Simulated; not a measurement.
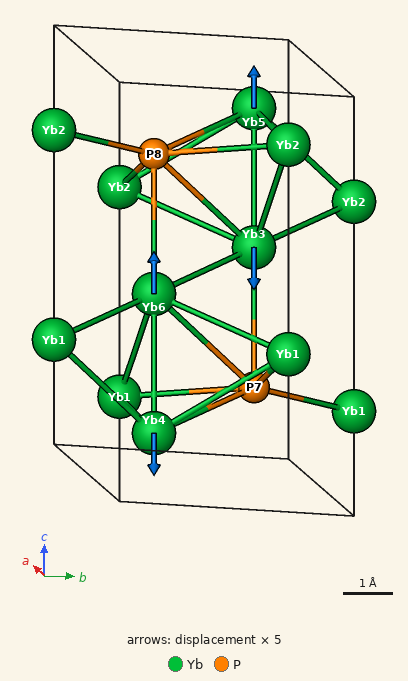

This is a relaxation of a crystal of Yb3P (a generated structure, set up in P6_3/mmc). The starting structure is drawn; blue arrows show the displacements (the part carried along by the change of the cell is left out), magnified 5 times.

The picture is a ball-and-stick view of the cell of the calculation, seen from a free direction.

The start is a swapped structure.

These are results of DFT, PAW plane waves, r2SCAN, not measurements.

Input
```yaml
crystal:
  lattice:
    - [4.980565, 0.0, 0.0]
    - [-2.490283, 4.313302, 0.0]
    - [0.0, 0.0, 8.900378]
  atoms:
    - { symbol: Yb, position: [0.0, 0.0, 0.25] }
    - { symbol: Yb, position: [0.0, 0.0, 0.75] }
    - { symbol: Yb, position: [0.3333, 0.6667, 0.5839] }
    - { symbol: Yb, position: [0.6666, 0.3333, 0.0839] }
    - { symbol: Yb, position: [0.3333, 0.6667, 0.9161] }
    - { symbol: Yb, position: [0.6667, 0.3334, 0.4161] }
    - { symbol: P, position: [0.3333, 0.6667, 0.25] }
    - { symbol: P, position: [0.6666, 0.3333, 0.75] }
kpoints:
  mp_grid: { grid: [6, 6, 3], shift: [0, 0, 0] }
magnetization:
  spin_polarized: false
scf:
  occupations: { method: fermi_dirac }
  lower_state_search: "off"
hamiltonian:
  pseudopotentials: { kind: paw }
  xc: r2scan
basis:
  ecutwfc: 500
  fft_grid_basis: typed
relax:
  max_steps: 80
  cell: { p_target: 5.0 }
output:
  forces: true
  stress: true
  eigenvalues: true
  bader: true
  populations: true
  elf: true
  write_potential: true
  volumetric_format: npy
  dos:
    e_range: [-12, 8]
    de: 0.05
    projected: { site_lists: { P: [P], Yb: [Yb] } }
  write_density: true
checkpoint:
  read: saved_state
```

Launched with:
```bash
dft run input.yaml --threads 2 --pin off --max-ram 2560MiB --backend cpu --events-out ev --progress --plain --runs-dir out
```

Q: Which element moves most?

A: Ytterbium: up to 0.18 Å, against 0.00 Å for phosphorus.

Q: What did the optimiser do to the structure, and how much energy did it gain?

A: The energy falls by 34.3 meV per atom in 3 accepted moves (4 points after the start). With the target pressure of 5 GPa, the enthalpy E + pV changes by −79.7 meV per atom. Largest force component: 1.2 eV/Å at the start, 0.0013 eV/Å at the end. The pressure goes from 1.18 to 5.01 GPa. The SCF was repeated once at an unchanged geometry on a basis and grid sized afresh for the cell, which shifted the energy by 0.1 meV per atom at most. The largest moves relative to the cell, 0.18 Å, are those of Yb3, Yb4, Yb5 and Yb6. Yb6 goes along +c. P stays in place. The volume changes by −6.1 %, with a = b 4.981 → 4.822 Å (−3.2 %), c 8.900 → 8.916 Å (+0.2 %). Among the contacts that change: Yb3–Yb5 2.957 → 3.332 Å, Yb3–Yb6 3.240 → 3.003 Å, Yb3–P7 2.972 → 2.792 Å, Yb1–P7 2.875 → 2.784 Å. The space group stays P6_3/mmc (No. 194). Cost: 38 min on 2 threads of Arm Neoverse N1, with other jobs on the host, peak memory 1.8 GiB.

Limits of the set-up: 4f states are treated without a Hubbard U.
